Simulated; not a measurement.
# C10: levels of theory

Aim: for C10, compare levels of theory; the runs are relaxing the atoms, batch in weak fields and harmonic vibrations.

Computed with an electronic-structure code (DFT unrestricted r2SCAN, Gaussian basis cc-pVTZ, and further levels as typed in the inputs, unless a step's input says otherwise).

## (1) The system as given

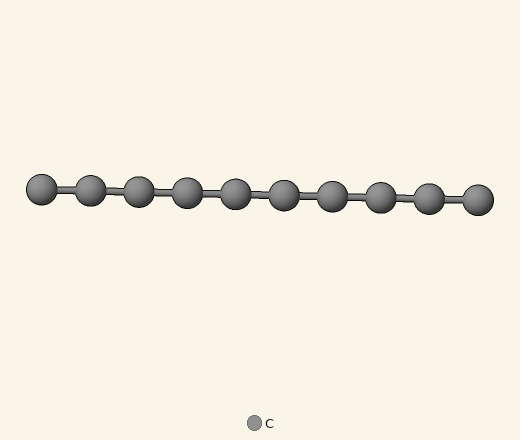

Start, viewed from a chosen angle; carbon grey.

Structure file:

```xyz
10

C     0.0000    0.0000   -5.7975
C     0.0000    0.0000   -4.4975
C     0.0000    0.0000   -3.2125
C     0.0000    0.0000   -1.9275
C     0.0000    0.0000   -0.6425
C     0.0000    0.0000    0.6425
C     0.0000    0.0000    1.9275
C     0.0000    0.0000    3.2125
C     0.0000    0.0000    4.4975
C     0.0000    0.0000    5.7975
```

## (2) Relaxing the atoms: C10

File input.yaml:

```yaml
relax:
  f_tol: 0.001
  max_steps: 200
crystal:
  periodic: [false, false, false]
  atoms:
    - { symbol: C, position_ang: [0.0, 0.0, -5.7975] }
    - { symbol: C, position_ang: [0.0, 0.0, -4.4975] }
    - { symbol: C, position_ang: [0.0, 0.0, -3.2125] }
    - { symbol: C, position_ang: [0.0, 0.0, -1.9275] }
    - { symbol: C, position_ang: [0.0, 0.0, -0.6425] }
    - { symbol: C, position_ang: [0.0, 0.0, 0.6425] }
    - { symbol: C, position_ang: [0.0, 0.0, 1.9275] }
    - { symbol: C, position_ang: [0.0, 0.0, 3.2125] }
    - { symbol: C, position_ang: [0.0, 0.0, 4.4975] }
    - { symbol: C, position_ang: [0.0, 0.0, 5.7975] }
magnetization:
  spin_polarized: true
  initial_magnetization: 2
basis:
  gaussian: { orbitals: cc-pVTZ }
hamiltonian:
  xc: r2scan
```

The run is started by

```sh
> dft run input.yaml --threads 8 --pin off --max-ram 16384MiB --backend cpu --events-out ev --progress --plain --runs-dir out
```

Output (excerpt; [...] marks lines left out):

```text
Warning: RAYON_NUM_THREADS=8 ignored (pool sized by the plan → 8); use --threads N
[...]
Functional definition: r2SCAN
[...]
1640 factors; their error is unknown
[...]
mean field -10353.82112020 eV, -380.4959080955 hartree, gradient 9.3e-6 eV, S^2 2.056427; 7 other end points of the search recorded, 0 dependent functions left out
[...]
reference -10353.82113434 eV, -380.4959086151 hartree; 31, 29 occupied and 269, 271 virtual orbitals, 1640 factors
relax step   1: F+E_penalty+E_count = -10353.82112020 eV  Δ(F+E_penalty+E_count) = +0.000e0 eV  max|allowed force component| = 1.005e0 eV/Å  Δτ_max = 0.0000 Å  (338 SCF iters, accepted)
[...]
relax step   4: F+E_penalty+E_count = -10353.84892856 eV  Δ(F+E_penalty+E_count) = -2.085e-6 eV  max|allowed force component| = 1.167e-3 eV/Å  Δτ_max = 0.0003 Å  (42 SCF iters, accepted)
[...]
relax step   5: F+E_penalty+E_count = -10353.84892859 eV  Δ(F+E_penalty+E_count) = -2.911e-8 eV  max|allowed force component| = 4.235e-5 eV/Å  Δτ_max = 0.0000 Å  (38 SCF iters, accepted)
1640 factors; their error is unknown
[...]
mean field -10353.84892859 eV, -380.4969300348 hartree, gradient 2.2e-5 eV, S^2 2.054199; 12 other end points of the search recorded, 0 dependent functions left out
[...]
reference -10353.84894269 eV, -380.4969305531 hartree; 31, 29 occupied and 269, 271 virtual orbitals, 1640 factors
Total energy: -10353.84894269 eV, -380.4969305531 hartree
Atom 0 at    -0.000000     0.000000    -5.765319 Å, force     0.000000     0.000000     0.000005 eV/Å
Atom 1 at    -0.000000     0.000000    -4.470433 Å, force     0.000000    -0.000000     0.000025 eV/Å
Atom 2 at     0.000000    -0.000000    -3.183388 Å, force     0.000000    -0.000000    -0.000042 eV/Å
Atom 3 at     0.000000    -0.000000    -1.912799 Å, force     0.000000     0.000000     0.000014 eV/Å
Atom 4 at     0.000000     0.000000    -0.635953 Å, force    -0.000000     0.000000     0.000016 eV/Å
Atom 5 at     0.000000     0.000000     0.635953 Å, force     0.000000     0.000000    -0.000016 eV/Å
Atom 6 at     0.000000     0.000000     1.912799 Å, force     0.000000     0.000000    -0.000014 eV/Å
Atom 7 at     0.000000     0.000000     3.183388 Å, force    -0.000000    -0.000000     0.000042 eV/Å
Atom 8 at    -0.000000    -0.000000     4.470433 Å, force    -0.000000    -0.000000    -0.000025 eV/Å
Atom 9 at    -0.000000    -0.000000     5.765319 Å, force     0.000000    -0.000000    -0.000005 eV/Å
Dipole moment:    -0.000000     0.000000     0.000000 e Å
```

Run time: 1.7 min. Hardware: 8 threads of Arm Neoverse V2, shared host; peak memory 1.2 GiB.

The steps of the relaxation:

| step | E - E(step 1) (eV) | largest force component (eV/Å) |
| --- | --- | --- |
| 1 | 0.0000 | 1.0046 |
| 2 | -0.0267 | 0.2594 |
| 3 | -0.0278 | 0.0096 |
| 4 | -0.0278 | 0.0012 |
| 5 | -0.0278 | 0.0000 |

Step 1 is the start.

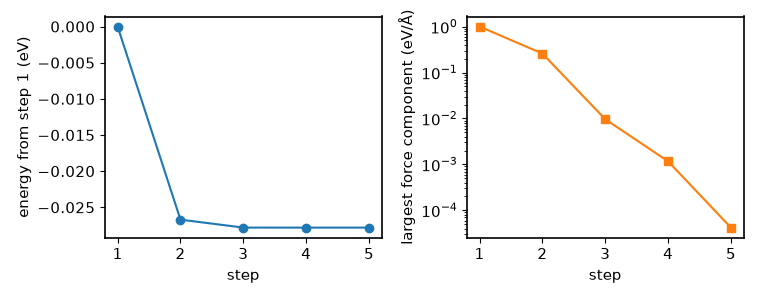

Energy and largest force along the relaxation.

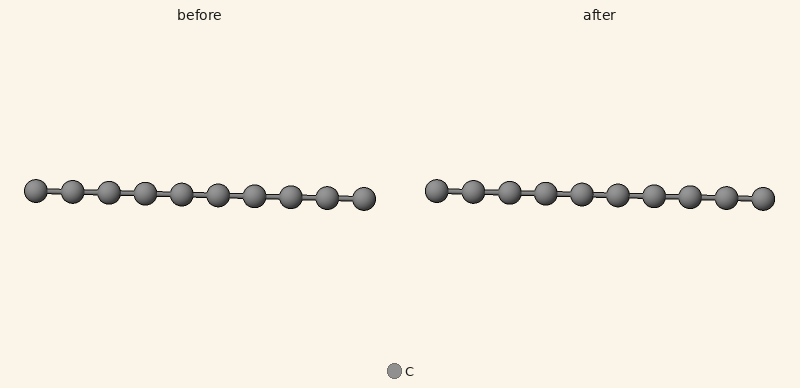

The structure before (left) and after (right) the relaxation, drawn at the same scale.

Before: Bond lengths: C1–C2 1.300 Å, C2–C3 1.285 Å, C3–C4 1.285 Å, C4–C5 1.285 Å, C5–C6 1.285 Å, C6–C7 1.285 Å, C7–C8 1.285 Å, C8–C9 1.285 Å, C9–C10 1.300 Å. Angles: C1–C2–C3 180.0°, C2–C3–C4 180.0°, C3–C4–C5 180.0°, C4–C5–C6 180.0°, C5–C6–C7 180.0°, C6–C7–C8 180.0°, C7–C8–C9 180.0°, C8–C9–C10 180.0°.

After: Bond lengths: C1–C2 1.295 Å, C2–C3 1.287 Å, C3–C4 1.271 Å, C4–C5 1.277 Å, C5–C6 1.272 Å, C6–C7 1.277 Å, C7–C8 1.271 Å, C8–C9 1.287 Å, C9–C10 1.295 Å. Angles: C1–C2–C3 180.0°, C2–C3–C4 180.0°, C3–C4–C5 180.0°, C4–C5–C6 180.0°, C5–C6–C7 180.0°, C6–C7–C8 180.0°, C7–C8–C9 180.0°, C8–C9–C10 180.0°.

## (3) Batch in weak fields

It takes final geometries of earlier steps.

File input.yaml:

```yaml
magnetization:
  spin_polarized: true
  initial_magnetization: 2
hamiltonian:
  xc: r2scan
batch:
  members: [f0p.yaml, f0m.yaml, f1p.yaml, f1m.yaml, f2p.yaml, f2m.yaml]
output:
  forces: true
# f0m.yaml, one of 6 members:
crystal:
  periodic: [false, false, false]
  atoms:
    - { symbol: C, position_ang: [0.0, 0.0, -5.76531857] }
    - { symbol: C, position_ang: [0.0, 0.0, -4.47043325] }
    - { symbol: C, position_ang: [0.0, 0.0, -3.18338811] }
    - { symbol: C, position_ang: [0.0, 0.0, -1.91279917] }
    - { symbol: C, position_ang: [0.0, 0.0, -0.63595265] }
    - { symbol: C, position_ang: [0.0, 0.0, 0.63595265] }
    - { symbol: C, position_ang: [0.0, 0.0, 1.91279917] }
    - { symbol: C, position_ang: [0.0, 0.0, 3.18338811] }
    - { symbol: C, position_ang: [0.0, 0.0, 4.47043325] }
    - { symbol: C, position_ang: [0.0, 0.0, 5.76531857] }
basis:
  gaussian:
    orbitals: cc-pVTZ
    point_charges:
      - { charge: 2.500062, position_ang: [60.0, 0.0, 0.0] }
      - { charge: -2.500062, position_ang: [-60.0, 0.0, 0.0] }
```

Output (excerpt; [...] marks lines left out):

```text
Warning: RAYON_NUM_THREADS=8 ignored (pool sized by the plan → 8); use --threads N
[...]
[... 1 set-up line as earlier in the session ...]
[...]
Member 3: Total energy: -10353.84905132 eV, -380.4969345452 hartree
Member 3: Atom 0 at     0.000000     0.000000    -5.765319 Å, force    -0.000000     0.006380     0.000021 eV/Å
Member 3: Atom 1 at     0.000000     0.000000    -4.470433 Å, force     0.000000    -0.003635     0.000006 eV/Å
Member 3: Atom 2 at     0.000000     0.000000    -3.183388 Å, force    -0.000000    -0.002213    -0.000040 eV/Å
Member 3: Atom 3 at     0.000000     0.000000    -1.912799 Å, force    -0.000000     0.000327    -0.000002 eV/Å
Member 3: Atom 4 at     0.000000     0.000000    -0.635953 Å, force     0.000000    -0.000907     0.000027 eV/Å
Member 3: Atom 5 at     0.000000     0.000000     0.635953 Å, force     0.000000    -0.000907    -0.000022 eV/Å
[...]
Member 4: Atom 1 at     0.000000     0.000000    -4.470433 Å, force     0.000000     0.000000    -0.078882 eV/Å
Member 4: Atom 2 at     0.000000     0.000000    -3.183388 Å, force    -0.000000    -0.000000     0.045133 eV/Å
Member 4: Atom 3 at     0.000000     0.000000    -1.912799 Å, force    -0.000000    -0.000000    -0.022956 eV/Å
Member 4: Atom 4 at     0.000000     0.000000    -0.635953 Å, force     0.000000    -0.000000     0.010517 eV/Å
Member 4: Atom 5 at     0.000000     0.000000     0.635953 Å, force     0.000000     0.000000     0.010344 eV/Å
Member 4: Atom 6 at     0.000000     0.000000     1.912799 Å, force    -0.000000     0.000000    -0.022874 eV/Å
Member 4: Atom 7 at     0.000000     0.000000     3.183388 Å, force    -0.000000     0.000000     0.045225 eV/Å
Member 4: Atom 8 at     0.000000     0.000000     4.470433 Å, force     0.000000    -0.000000    -0.079272 eV/Å
Member 4: Atom 9 at     0.000000     0.000000     5.765319 Å, force    -0.000000     0.000000     0.046713 eV/Å
Member 4: Dipole moment:     0.000000     0.000000     0.135082 e Å
```

Wall time 88 s (8 threads of Arm Neoverse V2, shared host); peak memory 3.6 GiB.

## (4) Harmonic vibrations

It takes the final geometry of step 3.

File input.yaml:

```yaml
crystal:
  periodic: [false, false, false]
  atoms:
    - { symbol: C, position_ang: [0.0, 0.0, -5.76531857] }
    - { symbol: C, position_ang: [0.0, 0.0, -4.47043325] }
    - { symbol: C, position_ang: [0.0, 0.0, -3.18338811] }
    - { symbol: C, position_ang: [0.0, 0.0, -1.91279917] }
    - { symbol: C, position_ang: [0.0, 0.0, -0.63595265] }
    - { symbol: C, position_ang: [0.0, 0.0, 0.63595265] }
    - { symbol: C, position_ang: [0.0, 0.0, 1.91279917] }
    - { symbol: C, position_ang: [0.0, 0.0, 3.18338811] }
    - { symbol: C, position_ang: [0.0, 0.0, 4.47043325] }
    - { symbol: C, position_ang: [0.0, 0.0, 5.76531857] }
magnetization:
  spin_polarized: true
  initial_magnetization: 2
basis:
  gaussian: { orbitals: cc-pVTZ }
hamiltonian:
  xc: r2scan
phonons: {}
```

The run is started by

```sh
> dft run input.yaml --threads 8 --pin off --max-ram 16384MiB --backend cpu --events-out ev --progress --plain --runs-dir out
```

Output (excerpt; [...] marks lines left out):

```text
Warning: RAYON_NUM_THREADS=8 ignored (pool sized by the plan → 8); use --threads N
[...]
[... 1 set-up line as earlier in the session ...]
[...]
1640 factors; their error is unknown
[...]
mean field -10353.84892859 eV, -380.4969300348 hartree, gradient 9.5e-6 eV, S^2 2.054199; 10 other end points of the search recorded, 0 dependent functions left out
[...]
reference -10353.84894269 eV, -380.4969305531 hartree; 31, 29 occupied and 269, 271 virtual orbitals, 1640 factors
[...]
1640 factors; their error is unknown
[...]
mean field -10353.84892695 eV, -380.4969299746 hartree, gradient 2.7e-6 eV, S^2 2.054200; 0 other end points of the search recorded, 0 dependent functions left out
[...]
reference -10353.84894106 eV, -380.4969304929 hartree; 31, 29 occupied and 269, 271 virtual orbitals, 1640 factors
[...]
1640 factors; their error is unknown
[...]
Atom 2 at     0.000000     0.000000    -3.183388 Å, force     0.000000    -0.000000    -0.000044 eV/Å
Atom 3 at     0.000000     0.000000    -1.912799 Å, force    -0.000000     0.000000     0.000011 eV/Å
Atom 4 at     0.000000     0.000000    -0.635953 Å, force    -0.000000     0.000000     0.000019 eV/Å
Atom 5 at     0.000000     0.000000     0.635953 Å, force     0.000000     0.000000    -0.000019 eV/Å
Atom 6 at     0.000000     0.000000     1.912799 Å, force     0.000000     0.000000    -0.000011 eV/Å
Atom 7 at     0.000000     0.000000     3.183388 Å, force    -0.000000    -0.000000     0.000044 eV/Å
Atom 8 at     0.000000     0.000000     4.470433 Å, force    -0.000000    -0.000000    -0.000027 eV/Å
Atom 9 at     0.000000     0.000000     5.765319 Å, force     0.000000    -0.000000    -0.000005 eV/Å
Dipole moment:    -0.000000     0.000000    -0.000000 e Å
Vibrations: 40.89 40.89 101.77 101.77 171.77 171.77 247.64 247.64 361.00 361.00 415.38 463.51 463.51 505.94 505.94 512.59 512.59 798.83 1154.89 1482.01 1781.60 1973.54 2059.62 2146.19 2184.50 cm⁻¹, zero-point energy 1.165871 eV
```

It took 1.8 min on 8 threads of Arm Neoverse V2, shared host; peak memory 1.2 GiB.

Harmonic frequencies from the force constants, with rigid motions projected out (i: imaginary):

| mode | cm⁻¹ | IR (km/mol) |
| --- | --- | --- |
| 1 | 41 | 7.2 |
| 2 | 41 | 7.2 |
| 3 | 102 | 0.0 |
| 4 | 102 | 0.0 |
| 5 | 172 | 14.2 |
| 6 | 172 | 14.2 |
| 7 | 248 | 0.0 |
| 8 | 248 | 0.0 |
| 9 | 361 | 2.9 |
| 10 | 361 | 2.9 |
| 11 | 416 | 0.0 |
| 12 | 464 | 0.0 |
| 13 | 464 | 0.0 |
| 14 | 506 | 0.0 |
| 15 | 506 | 0.0 |
| 16 | 513 | 0.0 |
| 17 | 513 | 0.0 |
| 18 | 799 | 2.6 |
| 19 | 1155 | 0.0 |
| 20 | 1483 | 352.0 |
| 21 | 1782 | 0.0 |
| 22 | 1974 | 1987.8 |
| 23 | 2061 | 0.0 |
| 24 | 2147 | 0.0 |
| 25 | 2186 | 2154.4 |

## (5) Relaxing the atoms: unrestricted B3LYP, Gaussian basis cc-pVTZ

File input.yaml:

```yaml
relax:
  f_tol: 0.001
  max_steps: 200
crystal:
  periodic: [false, false, false]
  atoms:
    - { symbol: C, position_ang: [0.0, 0.0, -5.7975] }
    - { symbol: C, position_ang: [0.0, 0.0, -4.4975] }
    - { symbol: C, position_ang: [0.0, 0.0, -3.2125] }
    - { symbol: C, position_ang: [0.0, 0.0, -1.9275] }
    - { symbol: C, position_ang: [0.0, 0.0, -0.6425] }
    - { symbol: C, position_ang: [0.0, 0.0, 0.6425] }
    - { symbol: C, position_ang: [0.0, 0.0, 1.9275] }
    - { symbol: C, position_ang: [0.0, 0.0, 3.2125] }
    - { symbol: C, position_ang: [0.0, 0.0, 4.4975] }
    - { symbol: C, position_ang: [0.0, 0.0, 5.7975] }
magnetization:
  spin_polarized: true
  initial_magnetization: 2
basis:
  gaussian: { orbitals: cc-pVTZ }
hamiltonian:
  xc: { name: B3LYP }
output:
  orbitals: {}
```

The run is started by

```sh
> dft run input.yaml --threads 8 --pin off --max-ram 16384MiB --backend cpu --events-out ev --progress --plain --runs-dir out
```

Output (excerpt; [...] marks lines left out):

```text
Warning: RAYON_NUM_THREADS=8 ignored (pool sized by the plan → 8); use --threads N
[...]
Functional definition: B3LYP
[...]
1640 factors; their error is unknown
[...]
mean field -10359.78236158 eV, -380.7149796752 hartree, gradient 2.3e-5 eV, S^2 2.081675; 3 other end points of the search recorded, 0 dependent functions left out
[...]
reference -10359.78271687 eV, -380.7149927322 hartree; 31, 29 occupied and 269, 271 virtual orbitals, 1640 factors
relax step   1: F+E_penalty+E_count = -10359.78236158 eV  Δ(F+E_penalty+E_count) = +0.000e0 eV  max|allowed force component| = 1.040e0 eV/Å  Δτ_max = 0.0000 Å  (75 SCF iters, accepted)
[...]
relax step   4: F+E_penalty+E_count = -10359.82090911 eV  Δ(F+E_penalty+E_count) = -3.259e-6 eV  max|allowed force component| = 2.648e-2 eV/Å  Δτ_max = 0.0007 Å  (41 SCF iters, accepted)
[...]
Total energy: -10359.82126971 eV, -380.7164095228 hartree
Atom 0 at     0.000000     0.000000    -5.756531 Å, force    -0.000000    -0.000000     0.000102 eV/Å
Atom 1 at     0.000000     0.000000    -4.468434 Å, force     0.000000    -0.000000     0.000045 eV/Å
Atom 2 at    -0.000000     0.000000    -3.181521 Å, force     0.000000     0.000000    -0.000221 eV/Å
Atom 3 at    -0.000000    -0.000000    -1.912702 Å, force    -0.000000    -0.000000     0.000120 eV/Å
Atom 4 at    -0.000000    -0.000000    -0.635235 Å, force    -0.000000     0.000000    -0.000113 eV/Å
Atom 5 at    -0.000000    -0.000000     0.635235 Å, force     0.000000     0.000000     0.000113 eV/Å
Atom 6 at    -0.000000    -0.000000     1.912702 Å, force    -0.000000     0.000000    -0.000120 eV/Å
Atom 7 at    -0.000000    -0.000000     3.181521 Å, force     0.000000    -0.000000     0.000221 eV/Å
Atom 8 at     0.000000     0.000000     4.468434 Å, force     0.000000     0.000000    -0.000045 eV/Å
Atom 9 at     0.000000     0.000000     5.756531 Å, force    -0.000000     0.000000    -0.000102 eV/Å
Dipole moment:     0.000000     0.000000     0.000000 e Å
```

It took 34 s on 8 threads of Arm Neoverse V2, shared host; peak memory 1.2 GiB.

Step by step:

```
step  E - E(step 1) (eV)  largest force component (eV/Å)
   1              0.0000                          1.0399
   2             -0.0365                          0.3100
   3             -0.0385                          0.0288
   4             -0.0385                          0.0265
   5             -0.0386                          0.0002
```

Step 1 is the start.

Before: Bond lengths: C1–C2 1.300 Å, C2–C3 1.285 Å, C3–C4 1.285 Å, C4–C5 1.285 Å, C5–C6 1.285 Å, C6–C7 1.285 Å, C7–C8 1.285 Å, C8–C9 1.285 Å, C9–C10 1.300 Å. Angles: C1–C2–C3 180.0°, C2–C3–C4 180.0°, C3–C4–C5 180.0°, C4–C5–C6 180.0°, C5–C6–C7 180.0°, C6–C7–C8 180.0°, C7–C8–C9 180.0°, C8–C9–C10 180.0°.

After: Bond lengths: C1–C2 1.288 Å, C2–C3 1.287 Å, C3–C4 1.269 Å, C4–C5 1.277 Å, C5–C6 1.270 Å, C6–C7 1.277 Å, C7–C8 1.269 Å, C8–C9 1.287 Å, C9–C10 1.288 Å. Angles: C1–C2–C3 180.0°, C2–C3–C4 180.0°, C3–C4–C5 180.0°, C4–C5–C6 180.0°, C5–C6–C7 180.0°, C6–C7–C8 180.0°, C7–C8–C9 180.0°, C8–C9–C10 180.0°.

## (6) Batch in weak fields

It takes final geometries of earlier steps.

File input.yaml:

```yaml
magnetization:
  spin_polarized: true
  initial_magnetization: 2
hamiltonian:
  xc: { name: B3LYP }
batch:
  members: [f0p.yaml, f0m.yaml, f1p.yaml, f1m.yaml, f2p.yaml, f2m.yaml]
output:
  forces: true
# f0m.yaml, one of 6 members:
crystal:
  periodic: [false, false, false]
  atoms:
    - { symbol: C, position_ang: [0.0, 0.0, -5.7565314] }
    - { symbol: C, position_ang: [0.0, 0.0, -4.46843426] }
    - { symbol: C, position_ang: [0.0, 0.0, -3.18152125] }
    - { symbol: C, position_ang: [0.0, 0.0, -1.91270245] }
    - { symbol: C, position_ang: [0.0, 0.0, -0.63523455] }
    - { symbol: C, position_ang: [0.0, 0.0, 0.63523455] }
    - { symbol: C, position_ang: [0.0, 0.0, 1.91270245] }
    - { symbol: C, position_ang: [0.0, 0.0, 3.18152125] }
    - { symbol: C, position_ang: [0.0, 0.0, 4.46843426] }
    - { symbol: C, position_ang: [0.0, 0.0, 5.7565314] }
basis:
  gaussian:
    orbitals: cc-pVTZ
    point_charges:
      - { charge: 2.500062, position_ang: [60.0, 0.0, 0.0] }
      - { charge: -2.500062, position_ang: [-60.0, 0.0, 0.0] }
```

Output (excerpt; [...] marks lines left out):

```text
Warning: RAYON_NUM_THREADS=8 ignored (pool sized by the plan → 8); use --threads N
[...]
[... 1 set-up line as earlier in the session ...]
[...]
Member 3: Total energy: -10359.82137762 eV, -380.7164134884 hartree
Member 3: Atom 0 at     0.000000     0.000000    -5.756531 Å, force    -0.000000     0.005873     0.000106 eV/Å
Member 3: Atom 1 at     0.000000     0.000000    -4.468434 Å, force     0.000000    -0.002658     0.000023 eV/Å
Member 3: Atom 2 at     0.000000     0.000000    -3.181521 Å, force    -0.000000    -0.002752    -0.000203 eV/Å
Member 3: Atom 3 at     0.000000     0.000000    -1.912702 Å, force    -0.000000     0.000405     0.000112 eV/Å
Member 3: Atom 4 at     0.000000     0.000000    -0.635235 Å, force    -0.000000    -0.000918    -0.000111 eV/Å
Member 3: Atom 5 at     0.000000     0.000000     0.635235 Å, force     0.000000    -0.000917     0.000093 eV/Å
[...]
Member 1: Atom 1 at     0.000000     0.000000    -4.468434 Å, force    -0.002661     0.000000     0.000039 eV/Å
Member 1: Atom 2 at     0.000000     0.000000    -3.181521 Å, force    -0.002752    -0.000000    -0.000217 eV/Å
Member 1: Atom 3 at     0.000000     0.000000    -1.912702 Å, force     0.000406    -0.000000     0.000108 eV/Å
Member 1: Atom 4 at     0.000000     0.000000    -0.635235 Å, force    -0.000918    -0.000000    -0.000105 eV/Å
Member 1: Atom 5 at     0.000000     0.000000     0.635235 Å, force    -0.000918     0.000000     0.000106 eV/Å
Member 1: Atom 6 at     0.000000     0.000000     1.912702 Å, force     0.000406     0.000000    -0.000111 eV/Å
Member 1: Atom 7 at     0.000000     0.000000     3.181521 Å, force    -0.002752     0.000000     0.000213 eV/Å
Member 1: Atom 8 at     0.000000     0.000000     4.468434 Å, force    -0.002661    -0.000000    -0.000026 eV/Å
Member 1: Atom 9 at     0.000000     0.000000     5.756531 Å, force     0.005875     0.000000    -0.000107 eV/Å
Member 1: Dipole moment:    -0.010871    -0.000000    -0.000002 e Å
```

Run time: 47 s. Hardware: 8 threads of Arm Neoverse V2, shared host; peak memory 3.8 GiB.

(Continued in part 2 of 2.)
